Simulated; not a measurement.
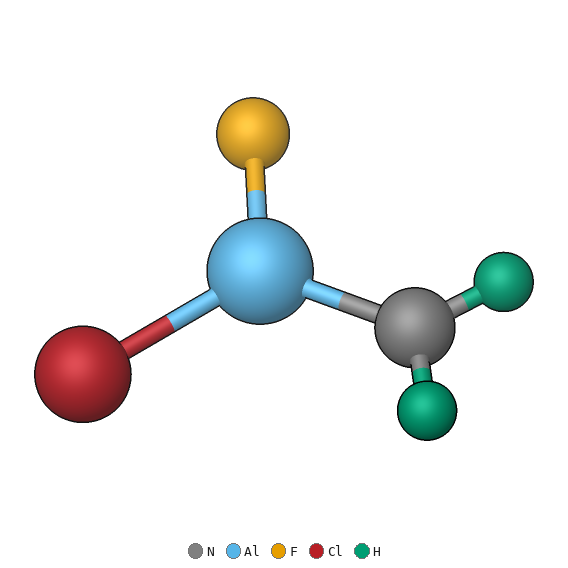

The geometry was computed by an optimisation with PBE0-D4/def2-TZVP. No frequency run is at hand to confirm it as a minimum. Properties computed with RHF-CCSD(T), frozen core/def2-TZVPP.

### Give the T1 diagnostic at this level.

0.010.

Cost: the CCSD(T)/def2-TZVPP run behind this (6 atoms in its input) took 5.5 s on 4 threads (processor not recorded). The program was a development build.
